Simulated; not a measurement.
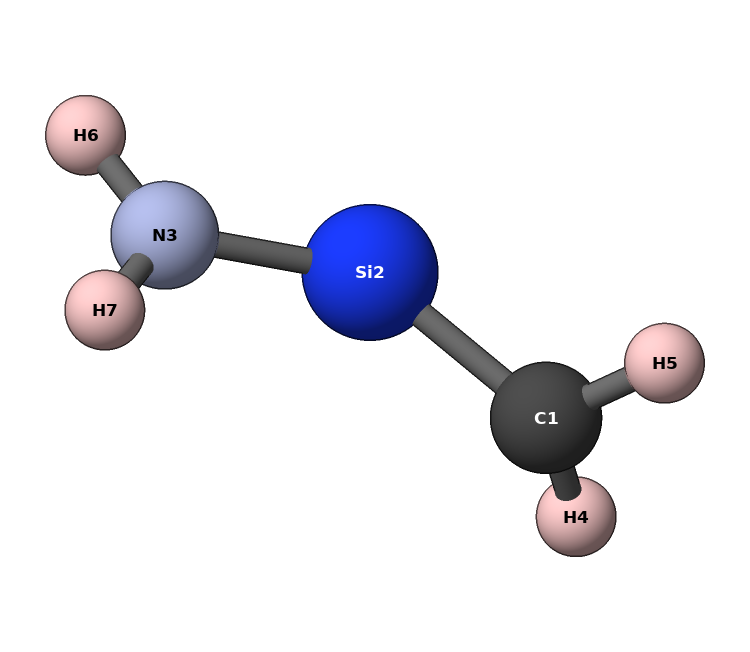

The questions are on Mulliken charges. Charge +1, singlet. Computed geometry: PBE0-D4/def2-TZVP optimisation. No frequency run is at hand to confirm it as a minimum. Properties computed with RKS PBE0-D4/def2-TZVP.

Question: Which atom carries the highest charge (most positive or least negative)?

Answer: Si2 (0.66 e).

Question: And the lowest?

Answer: N3 (−0.48 e).

List the Mulliken charges.

```
atom  value (e)
  C1      −0.28
 Si2       0.66
  N3      −0.48
  H4       0.23
  H5       0.23
  H6       0.32
  H7       0.32
```

Mulliken values depend strongly on the basis set and can even reverse the polarity of a bond.

The PBE0-D4/def2-TZVP run behind this (7 atoms in its input) took 13 s of wall time on 2 threads of Arm Neoverse V2. The host was shared with other jobs. The program was a development build.
